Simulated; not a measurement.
**CH8BNSi2: density, localisation and related maps**

Input

```
crystal:
  periodic: [false, false, false]
  atoms:
    - { symbol: B, position_ang: [-1.1681, 1.2623, -0.0894] }
    - { symbol: C, position_ang: [-0.3595, -0.0209, 0.0803] }
    - { symbol: "N", position_ang: [-1.0489, -1.08, 0.8253] }
    - { symbol: Si, position_ang: [0.6094, -0.5857, -1.4373] }
    - { symbol: Si, position_ang: [1.4267, 0.2416, 0.4893] }
    - { symbol: H, position_ang: [-1.5428, 1.9458, 0.8467] }
    - { symbol: H, position_ang: [-1.5733, 1.6351, -1.1665] }
    - { symbol: H, position_ang: [-0.367, -1.913, 0.881] }
    - { symbol: H, position_ang: [-1.1365, -0.732, 1.8653] }
    - { symbol: H, position_ang: [0.6054, 0.371, -2.5169] }
    - { symbol: H, position_ang: [0.7114, -2.0506, -1.5221] }
    - { symbol: H, position_ang: [2.0243, -0.7734, 1.3979] }
    - { symbol: H, position_ang: [1.8395, 1.665, 0.3611] }
basis:
  gaussian: { orbitals: "6-31G*" }
hamiltonian:
  xc: b3lyp
  dispersion: d4
relax:
  f_tol: 0.015
  max_steps: 40
output:
  orbitals: {}
```

Command:

```sh
dft run input.yaml --threads 2 --pin off --max-ram 3072MiB --backend cpu --events-out ev --progress --plain --runs-dir out
```

The fields are those of the relaxed geometry.

Computed with an electronic-structure code, RKS B3LYP-D4/6-31G*.

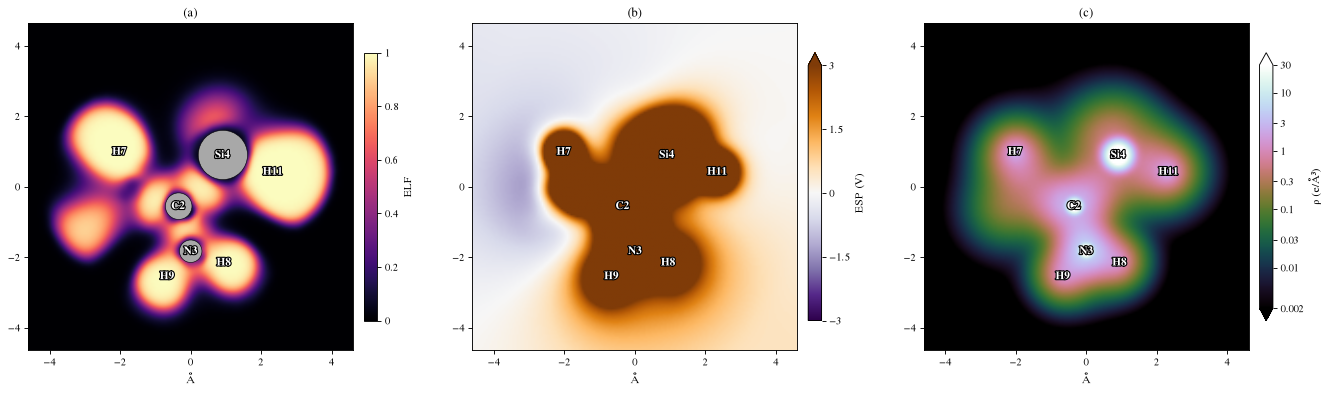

Figure 1. (a) ELF; (b) electrostatic potential; (c) total electron density on the plane of atoms C2, Si4 and H11. Grey discs cover the atomic cores in the ELF map.

> Read the bonding off the picture.

- The section cuts through C, N, Si and H sites.
- C–N (1.32 Å): the density is about 2.5 e/Å³ at the midpoint; the ELF peaks at about 0.90 between the atoms; a covalent bond.
- C–Si (1.92 Å): ρ at the midpoint is about 0.88 e/Å³; the ELF peaks at about 0.95 between the atoms: a shared electron pair.
- N–H (1.01 Å): the density is about 2.9 e/Å³ at the midpoint; the ELF climbs to about 1 towards the hydrogen, as it does in any bond to H; an ordinary covalent bond to hydrogen.
- In this plane, outside the dense part of the molecule, the potential is most negative (−1.3 V) near H6, which lies off the plane.

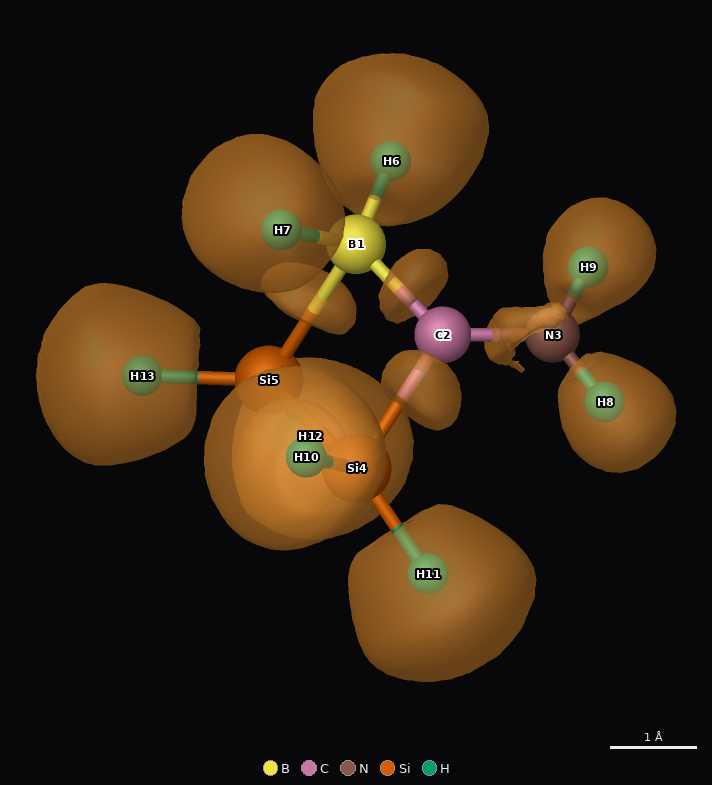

Figure 2. Isosurface of the ELF at 0.85 (orange), seen at a tilt. Core shells and regions of very low density are left out.

> What do the ELF domains correspond to?

The surface consists of one region between bonded B–C atoms (shared pairs), one region between bonded B–Si atoms (shared pairs), one region between bonded C–N atoms (shared pairs), one region between bonded C–Si atoms (shared pairs), one region between bonded Si–Si atoms (shared pairs) and eight regions around hydrogen nuclei. Profiles from the grid: C–B (1.56 Å): the ELF peaks at about 0.95 between the atoms; a covalent bond.

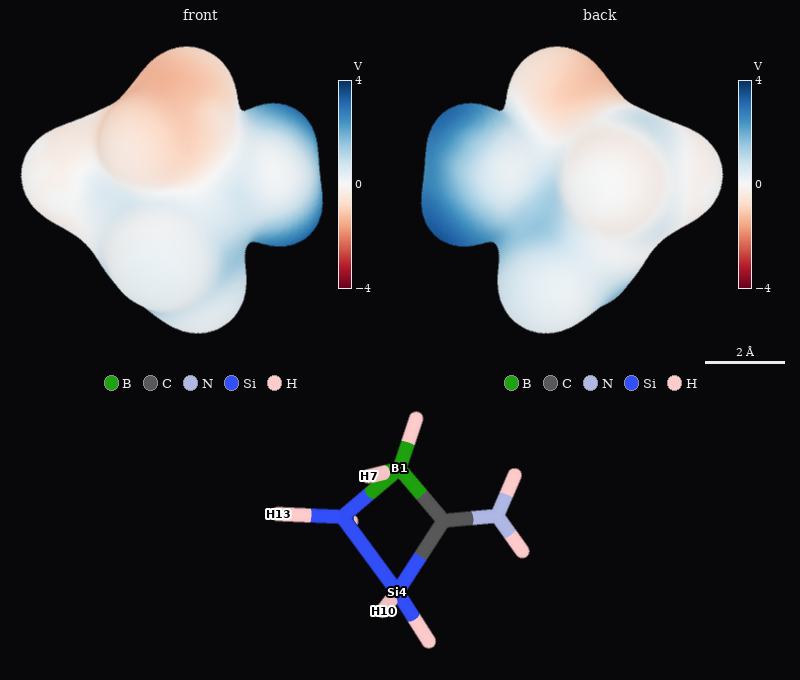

Figure 3. The molecular electrostatic potential painted on the density surface at 0.004 e/bohr³, seen from the front and from behind; red is negative and blue positive. The bare structure is drawn below in the same view.

> Which sites attract a positive test charge, and which a negative one?

A positive charge is drawn to the negative regions and a negative charge to the positive ones. The most negative region (about −1.3 V, or −30 kcal/mol for a unit charge) lies over H6, the most positive (about +3.3 V, or +76 kcal/mol for a unit charge) over H8.

Timing: the B3LYP-D4/6-31G* relaxation behind this (13 atoms in its input) took 49 s (wall time) on 2 threads of Intel Xeon Platinum 8581C (Emerald Rapids), with a peak memory of 0.25 GiB. The host was shared, and the program was a development build.
